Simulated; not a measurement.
**CH5GaOS: density, localisation and related maps**

```xyz
9

Ga   -0.2783   -0.0648   -0.3312
O     0.1019    1.0545   -1.6777
S    -2.0028   -1.3353   -0.8177
H    -2.1496   -0.7662   -2.0267
C     0.7219   -0.1261    1.3470
H     0.8500    1.6312   -1.5111
H     1.7874   -0.2569    1.1484
H     0.5921    0.8107    1.8931
H     0.3772   -0.9470    1.9759
```

The reactant side of a reaction path; geometry: PBE0-D4/def2-TZVP.

These are results of RKS PBE0-D4/def2-TZVPP, not measurements.

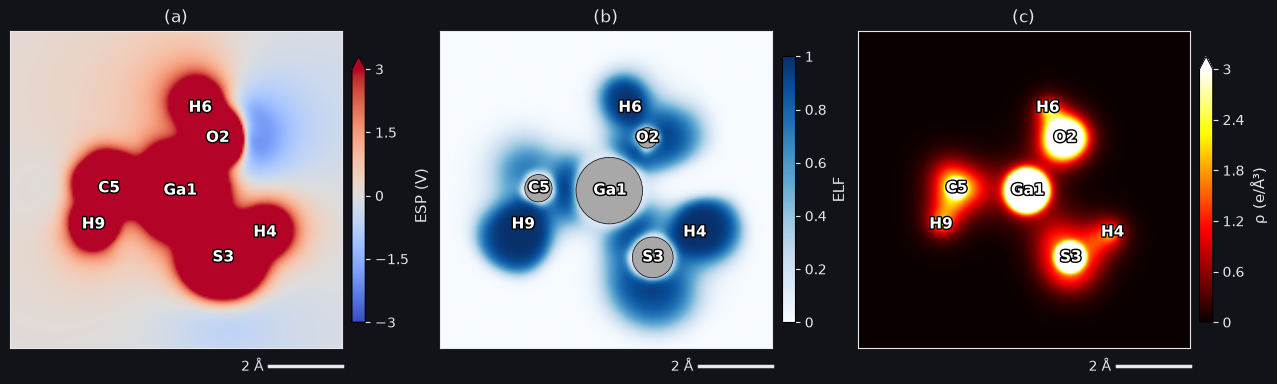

Figure 1. (a) electrostatic potential; (b) ELF; (c) electron density on the plane of atoms O2, Ga1 and C5. Grey discs cover the atomic cores in the ELF map.

Q: What does the map show?

A:
- The plane passes through Ga, O, S, H and C nuclei.
- Ga–O (1.79 Å): ρ at the midpoint is about 0.9 e/Å³; the ELF peaks at about 0.85 in the valence shell of O, 0.6 Å from its nucleus, and is about 0.25 at the midpoint.
- C–Ga (1.95 Å): ρ is about 0.8 e/Å³ halfway; the ELF peaks at about 0.90 in the valence shell of C, 0.7 Å from its nucleus, and is about 0.55 at the midpoint.
- Ga–S (2.20 Å): ρ is about 0.71 e/Å³ halfway; the ELF peaks at about 0.85 in the valence shell of S, 0.9 Å from its nucleus, and is about 0.70 at the midpoint.
- O–H (0.96 Å): ρ at the midpoint is about 3.8 e/Å³; the ELF climbs to about 1 towards the hydrogen, as it does in any bond to H: an ordinary covalent bond to hydrogen.
- C–H (1.09 Å): ρ is about 2 e/Å³ halfway; the ELF climbs to about 1 towards the hydrogen: an ordinary covalent bond to hydrogen.
- The ELF also peaks beside S3 and O2, away from the bonds: lone-pair regions.
- In this plane, outside the dense part of the molecule, the potential is most negative (−1.9 V) near O2.

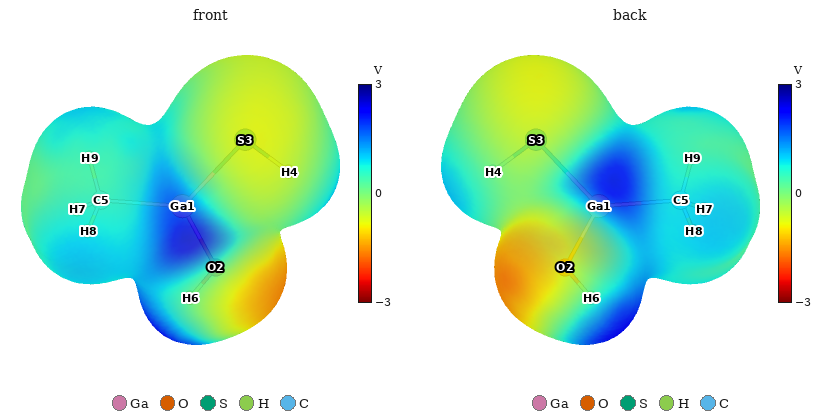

Figure 2. The molecular electrostatic potential painted on the density surface at 0.002 e/bohr³, seen from the front and from behind; red is negative and blue positive.

Q: Which sites attract a positive test charge, and which a negative one?

A: A positive charge is drawn to the negative regions and a negative charge to the positive ones. The most negative region (about −1.6 V, or −37 kcal/mol for a unit charge) lies over O2, the most positive (about +2.3 V, or +53 kcal/mol for a unit charge) over Ga1 and H6. O2 is a likely acceptor of a hydrogen bond.

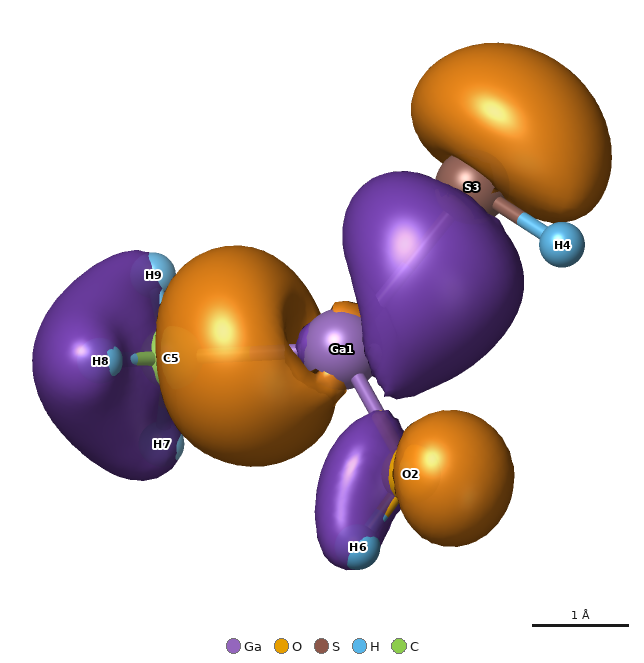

Figure 3. The HOMO−1 at ±0.1 Å⁻³ᐟ² (orange and purple are the two phases), seen at a tilt.

Q: Describe this orbital and give its energy.

A: It lies mainly on S3 (about 30 %), C5 (about 30 %), Ga1 (about 20 %) and O2 (about 10 %). Its energy is −8.33 eV.

Cost: the PBE0-D4/def2-TZVPP run behind this (9 atoms in its input) took 7.5 s of wall time on 4 threads of AMD EPYC. Launch command: `dft run in.yaml --threads 4 --pin off --events-out ev --progress --plain --max-ram 9574MiB`. The host was shared with other jobs. The program was a development build.
